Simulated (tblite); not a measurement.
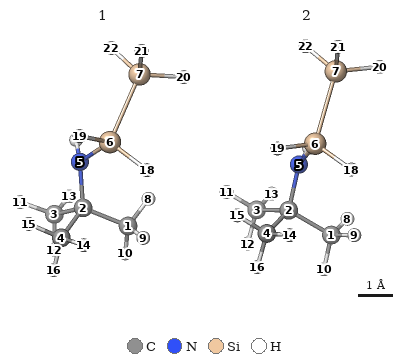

Two geometries of C₄H₁₅NSi₂, drawn at one scale. One is the start of a relaxation, the other its converged end. The picture is a ball-and-stick view, seen from a free direction.

These are results of GFN2-xTB geometry optimisation, gas phase (tblite), not measurements. 

Which geometry has the lower energy?

Answer. Structure 2 is the relaxed one. After 129 geometry steps the energy has fallen by 15.1 kcal/mol. An H atom moves most after the best rigid fit: 0.90 Å. Largest moves by element: H 0.90 Å, N 0.46 Å, C 0.33 Å, Si 0.27 Å. Among the contacts that change: C–C 1.488 → 1.535 Å, C–H 1.125 → 1.086 Å, N–Si 1.754 → 1.717 Å, Si–Si 2.262 → 2.297 Å. Bond angles that change, for instance: C–N–Si 117.8° → 128.2°, Si–Si–H 105.3° → 113.8°, C–N–H 117.8° → 110.0°. Among other motions, groups turn about N–Si by about 30°, C–C by about 30°, C–N by about 25°. Cost: 1.2 s on 1 thread of Arm Neoverse V1, on a shared host.
